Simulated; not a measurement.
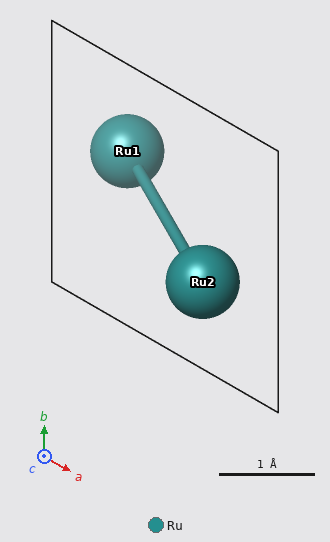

The structure (ball-and-stick view of the cell of the calculation, along the c axis; atoms are numbered from 1 in the order of the input). An atom can appear more than once, as a periodic image.

# Single-point calculation of Ru

System: Ru (P6₃/mmc, 2 atoms in the cell).
Method: DFT, PBE, all-electron datasets made for the crystal.

### Input
```yaml
crystal:
  lattice:
    - [2.7758475808, 0.0, 0.0]
    - [-1.3879237904, 2.403954522, 0.0]
    - [0.0, 0.0, 4.3725551357]
  atoms:
    - { symbol: Ru, position: [0.3333333333, 0.6666666667, 0.25] }
    - { symbol: Ru, position: [0.6666666667, 0.3333333333, 0.75] }
kpoints:
  mp_grid: { grid: [16, 16, 9] }
scf:
  occupations: { method: fermi_dirac, width: 0.05 }
  max_iter: many
hamiltonian:
  xc: pbe
  pseudopotentials: { kind: all_electron, datasets: crystal }
output:
  forces: true
  stress: true
  eigenvalues: true
  efg: { contact_densities: true }
```

Run as:
```bash
dft run input.yaml --threads 1 --pin off --max-ram 2048MiB --backend cpu --events-out ev --progress --plain --runs-dir out
```

### Output
```
Error: YAML parse error: error: line 13 column 13: invalid u64
  --> <input>:13:13
   |
11 | scf:
12 |   occupations: { method: fermi_dirac, width: 0.05 }
13 |   max_iter: many
   |             ^ invalid u64
14 | hamiltonian:
15 |   xc: pbe
   |
```

### What the run reported

| quantity | value |
| --- | --- |
| outcome | refused by the program |
| space group (tolerance 0.01 Å) | P6₃/mmc (194) |
| hardware | 1 thread of Arm Neoverse V2, 24 GiB of memory available, shared host |

### What went wrong

This input holds a deliberate fault: a value of the wrong type. The program refused the input: “YAML parse error: error: line 13 column 13: invalid u64 --> <input>:13:13 | 11 | scf: 12 | occupations: { method: fermi_dirac, width: 0.05 } 13 | max_iter: many | ^ invalid u64 14 | hamiltonian: 15 | xc: pbe |”

The run behind this (2 atoms in its input) lasted 0.03 s of wall time on one thread of Arm Neoverse V2. The machine was shared with other jobs. The program was a development build.
